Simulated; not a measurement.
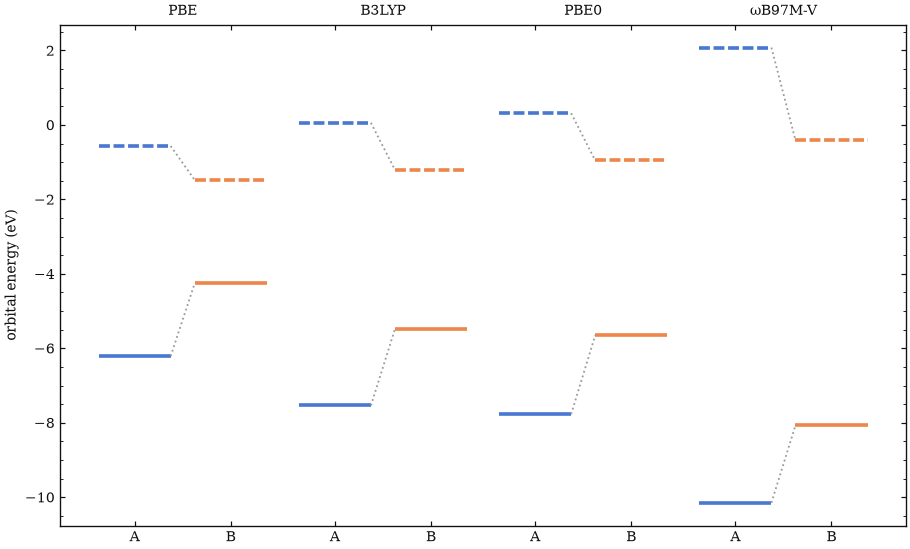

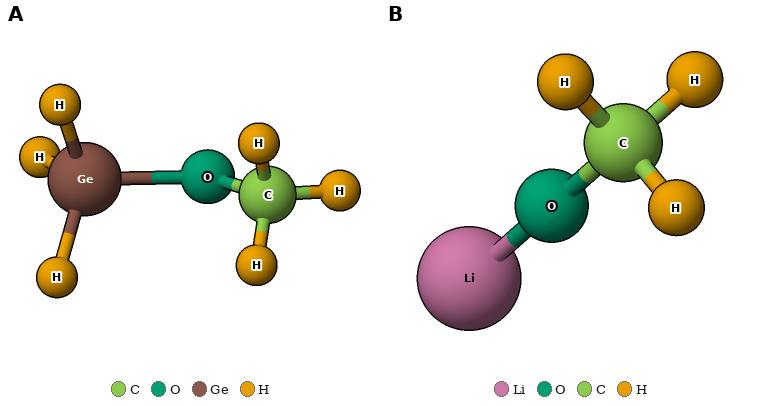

One change: A, CH₆GeO (SMILES C[O][GeH3]), becomes B, CH₃LiO (SMILES [Li][O]C). GeH₃ on O is replaced by Li. HOMO (solid) and LUMO (dashed) computed in def2-TZVPP at PBE0-D4/def2-TZVP geometries, both minima by their frequencies, gas phase. Empty levels above zero depend strongly on the basis.

### What does the change do to HOMO and LUMO?

PBE: the HOMO rises by 1.96 eV, the LUMO falls by 0.91 eV, and the separation goes from 5.64 to 2.77 eV. B3LYP: the HOMO rises by 2.06 eV, the LUMO falls by 1.26 eV, and the separation goes from 7.59 to 4.27 eV. PBE0: the HOMO rises by 2.12 eV, the LUMO falls by 1.27 eV, and the separation goes from 8.08 to 4.70 eV. ωB97M-V: the HOMO rises by 2.08 eV, the LUMO falls by 2.49 eV, and the separation goes from 12.23 to 7.66 eV.

### Do the functionals agree on the effect?

They agree on the direction for both levels; the HOMO shift lies between 1.96 and 2.12 eV and the LUMO shift between −2.49 and −0.91 eV, while the separations themselves differ by up to 6.6 eV between functionals.
